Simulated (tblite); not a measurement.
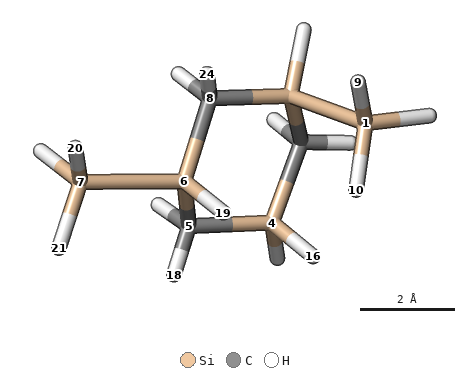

Figure 1. The input geometry (stick view, seen at a tilt; atoms are numbered from 1 in the order of the input). Bond lengths as drawn: C–H 1.08 to 1.10 Å, C–Si 1.85 to 1.86 Å, H–Si 1.48 to 1.50 Å and Si–Si 2.32 to 2.34 Å.

Geometry relaxation of C₃H₁₆Si₅ (part 1 of 2)

- system: C₃H₁₆Si₅
- method: GFN2-xTB geometry optimisation, gas phase (tblite 0.8.0)

Input
```
{"job": {"xc": "GFN2-xTB", "basis": "xTB", "kind": "relax"}, "charge": 0, "multiplicity": 1}
Si     2.919500     1.170000     0.462300
Si     1.418500     0.193200    -1.039500
C      1.354100    -1.657800    -0.822900
Si     0.381200    -2.042500     0.699700
C     -1.332700    -1.339300     0.694300
Si    -1.152500     0.505900     0.536700
Si    -3.275300     1.445200     0.472800
C     -0.237500     1.016300    -1.001700
H      3.008200     2.627000     0.187000
H      2.430100     0.972800     1.859700
H      4.249300     0.548700     0.313200
H      1.983500     0.433900    -2.381200
H      2.345400    -2.082200    -0.762400
H      0.857400    -2.102700    -1.699100
H      0.269600    -3.515300     0.825600
H      1.120800    -1.588200     1.919700
H     -1.900800    -1.738500    -0.152600
H     -1.867200    -1.609000     1.604500
H     -0.437900     1.051500     1.733900
H     -3.167100     2.922500     0.377100
H     -4.026900     1.084100     1.712600
H     -4.002100     0.918700    -0.708400
H     -0.807100     0.712400    -1.877200
H     -0.142100     2.093100    -1.056200
```

The first line tells a small driver script what to run in tblite; the rest is the geometry in Å.

Machine: 1 CPU thread, shared host.

Launch command:
```bash
OMP_NUM_THREADS=1 python <driver script> task.json out
```

The program's output
```
step      E/eV     max force
  0    -630.31351    2.165
  1    -630.49502    1.102
  2    -630.58580    0.610
  3    -630.61238    0.534
  4    -630.64426    0.390
  5    -630.66451    0.330
  6    -630.68644    0.284
  7    -630.70042    0.253
  8    -630.70955    0.215
  9    -630.71576    0.137
 10    -630.72049    0.162
 11    -630.72519    0.177
 12    -630.72959    0.145
 13    -630.73279    0.099
 14    -630.73539    0.098
 15    -630.73778    0.132
 16    -630.73971    0.109
 17    -630.74117    0.096
 18    -630.74232    0.099
 19    -630.74333    0.069
 20    -630.74417    0.071
 21    -630.74479    0.053
 22    -630.74528    0.063
 23    -630.74577    0.065
 24    -630.74625    0.053
 25    -630.74665    0.044
 26    -630.74698    0.038
 27    -630.74698    0.038
 28    -630.74713    0.035
 29    -630.74744    0.028
 30    -630.74752    0.026
 31    -630.74780    0.029
 32    -630.74793    0.027
 33    -630.74807    0.031
 34    -630.74818    0.028
 35    -630.74830    0.024
 36    -630.74843    0.028
 37    -630.74858    0.023
 38    -630.74872    0.023
 39    -630.74886    0.025
 40    -630.74897    0.022
 41    -630.74906    0.022
 42    -630.74915    0.022
 43    -630.74924    0.023
 44    -630.74935    0.021
 45    -630.74946    0.026
 46    -630.74959    0.022
 47    -630.74970    0.023
 48    -630.74979    0.024
 49    -630.74986    0.016
 50    -630.74992    0.016
 51    -630.74998    0.018
 52    -630.75006    0.028
 53    -630.75015    0.029
 54    -630.75023    0.021
 55    -630.75029    0.017
 56    -630.75032    0.016
 57    -630.75035    0.015
 58    -630.75038    0.016
 59    -630.75041    0.013
 60    -630.75043    0.011
 61    -630.75045    0.011
 62    -630.75048    0.017
 63    -630.75053    0.020
 64    -630.75057    0.017
 65    -630.75060    0.011
 66    -630.75062    0.014
 67    -630.75065    0.015
 68    -630.75068    0.014
 69    -630.75071    0.012
 70    -630.75072    0.009
 71    -630.75074    0.011
 72    -630.75076    0.013
 73    -630.75079    0.011
 74    -630.75080    0.007
 75    -630.75081    0.006
 76    -630.75082    0.008
 77    -630.75084    0.008
 78    -630.75085    0.010
 79    -630.75088    0.012
 80    -630.75090    0.011
 81    -630.75091    0.009
 82    -630.75092    0.006
 83    -630.75093    0.006
 84    -630.75094    0.007
 85    -630.75095    0.007
 86    -630.75096    0.008
 87    -630.75097    0.009
 88    -630.75099    0.009
 89    -630.75100    0.008
 90    -630.75102    0.007
 91    -630.75103    0.008
 92    -630.75104    0.010
 93    -630.75106    0.011
 94    -630.75107    0.007
 95    -630.75107    0.004
 96    -630.75108    0.004
 97    -630.75108    0.006
 98    -630.75109    0.010
 99    -630.75110    0.011
100    -630.75111    0.008
101    -630.75111    0.005
102    -630.75112    0.005
103    -630.75112    0.009
104    -630.75113    0.014
105    -630.75115    0.014
106    -630.75116    0.011
107    -630.75118    0.007
108    -630.75119    0.008
109    -630.75120    0.008
110    -630.75120    0.005
111    -630.75121    0.004
```

Trajectory as extended XYZ (Å, eV, eV/Å), 12 frames, from step=0 to step=111
```
24
Properties=species:S:1:pos:R:3:forces:R:3 step=0 energy=-630.31351
Si    2.9195    1.1700    0.4623   -0.4610  -0.0930   0.0410
Si    1.4185    0.1932   -1.0395    1.9920   0.7830  -0.1780
C     1.3541   -1.6578   -0.8229   -0.3090  -0.3060  -0.9130
Si    0.3812   -2.0425    0.6997    0.5760  -1.4670   1.4840
C    -1.3327   -1.3393    0.6943   -0.4900  -0.3520  -0.2020
Si   -1.1525    0.5059    0.5367   -1.2370   1.3340   1.0290
Si   -3.2753    1.4452    0.4728    0.0670  -0.0650   0.1840
C    -0.2375    1.0163   -1.0017   -0.4480   0.0720  -0.4930
H     3.0082    2.6270    0.1870    0.1110  -0.3440   0.1800
H     2.4301    0.9728    1.8597    0.3370   0.1630  -0.3610
H     4.2493    0.5487    0.3132   -0.1350   0.2060   0.1350
H     1.9835    0.4339   -2.3812   -0.0070  -0.0240  -0.2990
H     2.3454   -2.0822   -0.7624    0.1470  -0.0500  -0.0360
H     0.8574   -2.1027   -1.6991    0.2270   0.0090   0.2470
H     0.2696   -3.5153    0.8256    0.0180   0.0380  -0.0020
H     1.1208   -1.5882    1.9197   -0.2100  -0.0530  -0.3650
H    -1.9008   -1.7385   -0.1526    0.0170   0.0470   0.1960
H    -1.8672   -1.6090    1.6045    0.0400   0.0340  -0.1300
H    -0.4379    1.0515    1.7339    0.0280  -0.2040  -0.2470
H    -3.1671    2.9225    0.3771   -0.2240  -0.3620   0.0050
H    -4.0269    1.0841    1.7126    0.0980   0.2180  -0.4910
H    -4.0021    0.9187   -0.7084   -0.0410   0.2410   0.2850
H    -0.8071    0.7124   -1.8772   -0.1330   0.0410  -0.0910
H    -0.1421    2.0931   -1.0562    0.0360   0.1330   0.0210
24
Properties=species:S:1:pos:R:3:forces:R:3 step=10 energy=-630.72049
Si    2.9044    1.1663    0.4556    0.1370   0.0620   0.0420
Si    1.5107    0.2239   -1.1236    0.0040  -0.0070   0.1220
C     1.3424   -1.6571   -0.8267    0.0230  -0.0180  -0.0100
Si    0.4072   -2.1610    0.7526   -0.0180   0.1080  -0.1200
C    -1.3023   -1.3414    0.7024    0.0010   0.0360  -0.0050
Si   -1.1973    0.5582    0.5747   -0.0700  -0.0130  -0.0410
Si   -3.3136    1.4656    0.4848   -0.0890   0.0430  -0.0160
C    -0.2272    1.0017   -1.0067    0.0020  -0.0150   0.0070
H     3.0576    2.6144    0.2456    0.0110  -0.0510   0.0310
H     2.4942    1.0080    1.8590    0.0140   0.0030  -0.1000
H     4.2610    0.6026    0.3711   -0.0380   0.0440   0.0300
H     2.0091    0.4378   -2.5078   -0.0420  -0.0510   0.0250
H     2.3429   -2.0870   -0.7879    0.0130  -0.0170  -0.0100
H     0.8597   -2.1117   -1.6902   -0.0470  -0.0400  -0.0240
H     0.2812   -3.6233    0.8565    0.0260   0.0030  -0.0020
H     1.1213   -1.6209    1.9149    0.0640  -0.0900   0.0700
H    -1.8816   -1.7234   -0.1378    0.0260  -0.0240  -0.0250
H    -1.8680   -1.6048    1.5950    0.0390  -0.0160   0.0190
H    -0.4096    1.0345    1.7306    0.0220   0.0180   0.0160
H    -3.2657    2.9317    0.3732   -0.0840  -0.0970   0.0140
H    -4.1057    1.1345    1.6791   -0.0100   0.0680  -0.1010
H    -4.0743    0.9755   -0.6796    0.0070   0.0800   0.1150
H    -0.8188    0.7088   -1.8739   -0.0210  -0.0220  -0.0230
H    -0.1394    2.0869   -1.0629    0.0300  -0.0040  -0.0160
24
Properties=species:S:1:pos:R:3:forces:R:3 step=20 energy=-630.74417
Si    2.9391    1.1792    0.4519    0.0090  -0.0010   0.0080
Si    1.5184    0.2169   -1.1000   -0.0220  -0.0010   0.0260
C     1.3488   -1.6678   -0.8332    0.0340   0.0080  -0.0300
Si    0.4218   -2.1567    0.7490   -0.0130   0.0110  -0.0370
C    -1.2878   -1.3342    0.6986   -0.0300   0.0090   0.0200
Si   -1.2209    0.5695    0.5713   -0.0080  -0.0210  -0.0470
Si   -3.3456    1.4842    0.4881   -0.0180   0.0070  -0.0060
C    -0.2266    0.9929   -1.0034    0.0050   0.0030  -0.0030
H     3.0863    2.6289    0.2632    0.0070  -0.0270  -0.0120
H     2.5007    1.0087    1.8415    0.0070  -0.0020  -0.0090
H     4.2982    0.6252    0.3944   -0.0160   0.0200  -0.0080
H     1.9846    0.4058   -2.4962    0.0180   0.0060  -0.0170
H     2.3453   -2.1067   -0.8113    0.0230  -0.0070   0.0190
H     0.8523   -2.1158   -1.6949   -0.0300   0.0270   0.0270
H     0.2934   -3.6175    0.8431   -0.0240  -0.0640  -0.0200
H     1.1552   -1.6909    1.9328    0.0260   0.0090   0.0150
H    -1.8648   -1.7308   -0.1382    0.0430   0.0060  -0.0040
H    -1.8423   -1.6120    1.5937    0.0000   0.0080   0.0310
H    -0.4158    1.0428    1.7201   -0.0320   0.0280   0.0120
H    -3.3323    2.9467    0.3780    0.0040  -0.0040   0.0040
H    -4.1608    1.1723    1.6668    0.0040   0.0010   0.0040
H    -4.1233    1.0095   -0.6643    0.0000   0.0030   0.0040
H    -0.8091    0.6930   -1.8767    0.0240  -0.0150   0.0170
H    -0.1264    2.0766   -1.0765   -0.0100  -0.0050   0.0070
24
Properties=species:S:1:pos:R:3:forces:R:3 step=30 energy=-630.74752
Si    2.9450    1.1794    0.4534   -0.0060  -0.0030  -0.0040
Si    1.5220    0.2165   -1.0930    0.0020   0.0180  -0.0070
C     1.3543   -1.6678   -0.8300    0.0030   0.0120  -0.0160
Si    0.4251   -2.1615    0.7488    0.0020  -0.0040   0.0040
C    -1.2825   -1.3330    0.7053   -0.0130   0.0070   0.0030
Si   -1.2308    0.5695    0.5656    0.0110   0.0140  -0.0010
Si   -3.3564    1.4879    0.4862    0.0180  -0.0120  -0.0020
C    -0.2244    0.9902   -1.0017    0.0000  -0.0060  -0.0010
H     3.0942    2.6260    0.2565   -0.0010   0.0060  -0.0030
H     2.5037    1.0063    1.8407    0.0130   0.0050   0.0080
H     4.3053    0.6334    0.3916    0.0080  -0.0060  -0.0020
H     1.9872    0.4043   -2.4918    0.0090   0.0050   0.0090
H     2.3485   -2.1126   -0.8146    0.0040   0.0010   0.0070
H     0.8463   -2.1051   -1.6893   -0.0100  -0.0040  -0.0060
H     0.2824   -3.6251    0.8245   -0.0110  -0.0100  -0.0080
H     1.1680   -1.7051    1.9315    0.0070  -0.0100   0.0080
H    -1.8515   -1.7334   -0.1345   -0.0040  -0.0080  -0.0020
H    -1.8384   -1.6096    1.6000    0.0010  -0.0010   0.0150
H    -0.4410    1.0600    1.7191   -0.0210   0.0150   0.0030
H    -3.3392    2.9506    0.3807    0.0030  -0.0020  -0.0020
H    -4.1665    1.1776    1.6688    0.0020  -0.0030   0.0000
H    -4.1353    1.0150   -0.6648   -0.0140   0.0020  -0.0050
H    -0.7978    0.6822   -1.8775    0.0010  -0.0030   0.0010
H    -0.1299    2.0741   -1.0777   -0.0020  -0.0110  -0.0010
24
Properties=species:S:1:pos:R:3:forces:R:3 step=40 energy=-630.74897
Si    2.9485    1.1801    0.4544    0.0130   0.0050   0.0060
Si    1.5255    0.2197   -1.0925   -0.0090   0.0120   0.0090
C     1.3525   -1.6646   -0.8314    0.0030   0.0110  -0.0050
Si    0.4236   -2.1655    0.7468   -0.0050   0.0090  -0.0120
C    -1.2821   -1.3321    0.7148   -0.0060   0.0150  -0.0030
Si   -1.2326    0.5698    0.5645    0.0080   0.0080  -0.0070
Si   -3.3583    1.4823    0.4783   -0.0050   0.0010  -0.0040
C    -0.2234    0.9874   -1.0022    0.0010  -0.0070  -0.0020
H     3.0946    2.6267    0.2526    0.0060   0.0000  -0.0020
H     2.5234    1.0140    1.8475   -0.0040  -0.0030   0.0030
H     4.3080    0.6310    0.3865    0.0020   0.0050  -0.0050
H     2.0032    0.4162   -2.4868   -0.0100  -0.0070   0.0180
H     2.3470   -2.1091   -0.8148   -0.0070  -0.0090  -0.0070
H     0.8427   -2.0999   -1.6912    0.0080  -0.0020   0.0000
H     0.2673   -3.6280    0.8083   -0.0020  -0.0200  -0.0080
H     1.1724   -1.7266    1.9316    0.0110  -0.0010   0.0140
H    -1.8558   -1.7349   -0.1211   -0.0060  -0.0050   0.0090
H    -1.8333   -1.6050    1.6139    0.0100   0.0020   0.0020
H    -0.4650    1.0812    1.7234    0.0090  -0.0040  -0.0030
H    -3.3315    2.9453    0.3770   -0.0090  -0.0040  -0.0020
H    -4.1595    1.1704    1.6667   -0.0070   0.0030  -0.0050
H    -4.1493    1.0179   -0.6684    0.0000   0.0020   0.0030
H    -0.7958    0.6720   -1.8762    0.0030   0.0000  -0.0010
H    -0.1339    2.0713   -1.0840   -0.0030  -0.0120   0.0010
```

Timing: the GFN2-xTB geometry optimisation behind this (24 atoms in its input) took 2.4 s (wall time) on one thread of Arm Neoverse N1. The machine was shared with other jobs.
